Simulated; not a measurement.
Single-point calculation of ScAu

ScAu (2 atoms in the cell), computed with DFT PBEsol, scalar-relativistic, plane waves, PAW, no spin polarisation.

It belongs to a series of runs on one base structure; here: volume 18.926 Å³/atom. Figures and captions count atoms from 1; the log counts them from 0 in places.

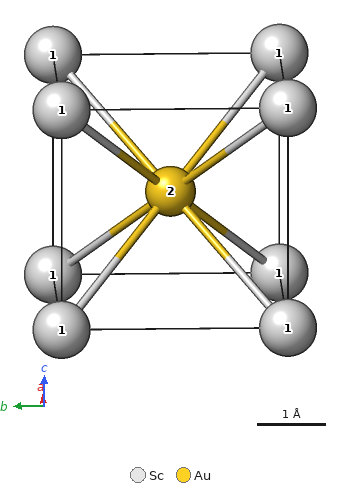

Fig. 1: The structure as given in the input (ball-and-stick view of the cell of the calculation, seen at an oblique angle; atoms are numbered from 1 in the order of the input). Near neighbours in the crystal (not all of them lie inside the picture): Sc has 8 Au at 2.91 Å; Au has 8 Sc at 2.91 Å.

### Input file
```yaml
crystal:
  lattice:
    - [3.357586069, 0.0, 0.0]
    - [0.0, 3.357586069, 0.0]
    - [0.0, 0.0, 3.357586069]
  atoms:
    - { symbol: Sc, position: [0.0, 0.0, 0.0] }
    - { symbol: Au, position: [0.5, 0.5, 0.5] }
basis:
  ecutwfc: 420
  ecutrho_ratio: 4
kpoints:
  mp_grid: { grid: [10, 10, 10] }
hamiltonian:
  xc: pbesol
scf:
  occupations: { method: gaussian, width: 0.05 }
output:
  forces: true
  stress: true
  eigenvalues: true
```

Machine: 8 threads of Arm Neoverse V2, 24 GiB of memory available, shared host.

Run as:
```bash
dft run input.yaml --threads 8 --pin off --max-ram 15360MiB --backend cpu --events-out ev --progress --plain --runs-dir out
```

### What the program printed
```
Engine: dft, aarch64-unknown-linux-gnu
Pseudopotentials: kind: paw
Pseudopotential: Sc, paw, valence charge 11, recommended cutoff 420 eV (normal), Sc.paw
Pseudopotential: Au, paw, valence charge 19, recommended cutoff 420 eV (normal), Au.paw
Functional definition: PBEsol
  exchange = pbesol_x
  correlation = pbesol_c
Crystal: 2 atoms, lattice volume = 37.851 Å³
Basis set: ecut = 420 eV, 739 PW (Γ), exchange–correlation on 48×48×48 points (8 copies of the dense FFT grid, shifted against one another)
Bands: 19, of which v1, the nominal top of the filled ones, is band 15 counted from 1 (14 counted from 0)
Symmetry: 48 space group operations
Space group: Pm-3m (ITA 221), of the structure as read, at distance tolerance 3.4e-5 Å
k-points: 56 of 1000
Non-local potential: Sc, projectors of the file, l = 0: 3, l = 1: 2, l = 2: 3, l = 3: 1
Non-local potential: Au, projectors of the file, l = 0: 3, l = 1: 2, l = 2: 2, l = 3: 1
PAW form: soft (Blöchl's): semilocal exchange-correlation on the pseudo side does not see the compensation charge
PAW frozen core: Sc, regenerated for the run's functional, and the local potential with it (the file was generated under x = pbe(κ = 0.804, μ = 0.2195149727645171), c = pbe(β = 0.06672455060314922))
PAW frozen core: Au, regenerated for the run's functional, and the local potential with it (the file was generated under x = pbe(κ = 0.804, μ = 0.2195149727645171), c = pbe(β = 0.06672455060314922))
PAW one-centre angular grid: Sc, 590 points (default); XC on 64 Gauss nodes
PAW one-centre angular grid: Au, 590 points (default); XC on 64 Gauss nodes
Initial density: superposition of atomic densities (neutral atoms: chi_scale 0, normalization atom), corrected by the library's trained network
Initial wavefunctions: pseudopotential atomic-orbital guess
Functional: x = pbesol(κ = 0.804, μ = 0.12345679012345678), c = pbesol(β = 0.046)
SCF iter   1: F=—  HF=-15120.120715 eV  |F-HF|=—  |Δ(HF+E_count)|=         —  Δρ=7.10e-3  dr2=2.35e-2  ethr=1.77e-3  ⟨swp⟩=4.0  Hψ=4157  notcnv=0
preconditioner: auto → none  [metal: Δε(μ)=0.028 eV  Ē_g=6.139 eV  σ=0.050 eV  W_gap=0.29  n_scr=6 (ndim 8)  ℏωp=22.6 eV  f_vac=0.000  D(μ)=2.31/eV (n_scr^D=26)  sad-step TF]
SCF iter   2: F=—  HF=-15120.115925 eV  |F-HF|=—  |Δ(HF+E_count)|=   4.79e-3  Δρ=3.99e-3  dr2=8.78e-3  ethr=7.84e-5  ⟨swp⟩=2.0  Hψ=1714  notcnv=0  defer=11
SCF iter   3: F=—  HF=-15120.113200 eV  |F-HF|=—  |Δ(HF+E_count)|=   2.72e-3  Δρ=6.63e-4  dr2=2.05e-4  ethr=2.93e-5  ⟨swp⟩=2.0  Hψ=1795  notcnv=0  defer=11
SCF iter   4: F=—  HF=-15120.113164 eV  |F-HF|=—  |Δ(HF+E_count)|=   3.67e-5  Δρ=1.96e-4  dr2=1.13e-5  ethr=6.82e-7  ⟨swp⟩=2.0  Hψ=1423  notcnv=0  defer=11
SCF iter   5: F=—  HF=-15120.113125 eV  |F-HF|=—  |Δ(HF+E_count)|=   3.91e-5  Δρ=4.42e-5  dr2=5.15e-7  ethr=3.78e-8  ⟨swp⟩=2.3  Hψ=1579  notcnv=0  defer=11
SCF iter   6: F=-15120.113125 eV  HF=-15120.113125 eV  |F-HF|=4.82e-9  |Δ(HF+E_count)|=   2.36e-8  Δρ=5.56e-6  dr2=9.27e-9  ethr=3.33e-10  ⟨swp⟩=5.5  Hψ=4606  notcnv=0
SCF 1 converged in 6 iterations: F = -15120.113125 eV  dr2 = 9.27e-9
  greatest PAW one-centre occupation: 1.001 electrons in one spin orbital (limit 2), on the Au atom at site 1 (counted from 0), in its partial waves of l = 0
SCF converged after 6 iterations
Free energy (F): -15120.113125 eV
Harris-Foulkes:  -15120.113125 eV  (|F-HF|=4.82e-9)
Internal energy: -15120.110039 eV  (E = F + TS)
E sigma→0 (E₀):  -15120.111582 eV
Entropy (-TS):   -0.003086 eV (-1.543 meV/atom)
Fermi energy:    15.855386 eV
--- Per-component energies (eV) ---
  E_band       = -414.821946
  E_kinetic    = 866.080845
  E_local      = -2773.799836  (includes V_loc(G=0)·N_el)
  E_nonlocal   = 156.545857
  E_hartree    = 1109.537227
  E_xc         = -331.943866
  E_vxc        = -405.829117  (∫ρ·V_xc dr)
  E_paw        = -10495.608281  (= ΣΔE_a)
  E_vpaw       = -476.889687  (= ΣTr[D̂ρ^β])
  E_aug_tail   = 0.001406  (compensation charges beyond the density's cutoff)
  E_ewald      = -3651.361895
  E_core_change = 0.438504  (= ΣΔE_core)
  E_smearing   = -0.003086  (= −TS)
  E_closure    = -0.000000  (closes the sum)
  Σ components = -15120.113125   (vs F -15120.113125, Δ=0.00e0)
--- Forces (eV/Å), atoms counted from 1 ---
  atom   1  Sc    -0.00000000    -0.00000000    -0.00000000
  atom   2  Au     0.00000000     0.00000000     0.00000000
  max |Σ_I F_I| component: 5.19e-29 eV/Å
--- Stress (GPa, compression-positive) ---
       -0.000420       0.000000       0.000000
        0.000000      -0.000420      -0.000000
        0.000000       0.000000      -0.000420
  P = ⅓ Tr σ = -0.0004 GPa (-0.004 kbar)
--- Band table (eV; the first three rows and the last of 56) ---
  k-point 0: bands = ["-90.4451", "-41.7950", "-41.7950", "-41.7950", "-33.9756", "-12.6070", "-12.6070", "-12.6070", "7.5913", "9.8431", "9.8431", "11.4498", "11.4498", "11.4498", "16.6971", "16.6971", "18.7641", "18.7641", "18.7641"]
  k-point 1: bands = ["-90.4451", "-41.7967", "-41.7949", "-41.7949", "-33.9740", "-12.6249", "-12.6060", "-12.6060", "7.7569", "9.8856", "9.9350", "11.4162", "11.4162", "11.4692", "16.6108", "16.6955", "18.4492", "18.4492", "18.7205"]
  k-point 2: bands = ["-90.4450", "-41.8012", "-41.7945", "-41.7945", "-33.9698", "-12.6714", "-12.6034", "-12.6034", "8.2247", "10.0015", "10.2043", "11.3303", "11.3303", "11.5210", "16.3809", "16.5173", "17.8485", "17.8485", "18.6061"]
  k-point 55: bands = ["-90.4442", "-41.8092", "-41.8092", "-41.8092", "-33.9317", "-12.7462", "-12.7462", "-12.7462", "10.3600", "10.3600", "10.3600", "12.3449", "12.3449", "14.2878", "14.2878", "14.2878", "17.2549", "19.1774", "19.1774"]
```

### Results in brief

- outcome: converged
- space group (tolerance 0.01 Å): Pm-3m (221)
- electrons treated: 30
- free energy: −15120.1131 eV
- Fermi energy: 15.855 eV
- gap on the k-point mesh: none (metallic)
- pressure: 0.00 GPa
- largest force (length of the vector): under 0.001 eV/Å
- wall time: 0.97 s (CPU time 2.7 s)
- peak memory: 0.36 GiB

### Remarks

Spin–orbit coupling is left out, which matters for Au.
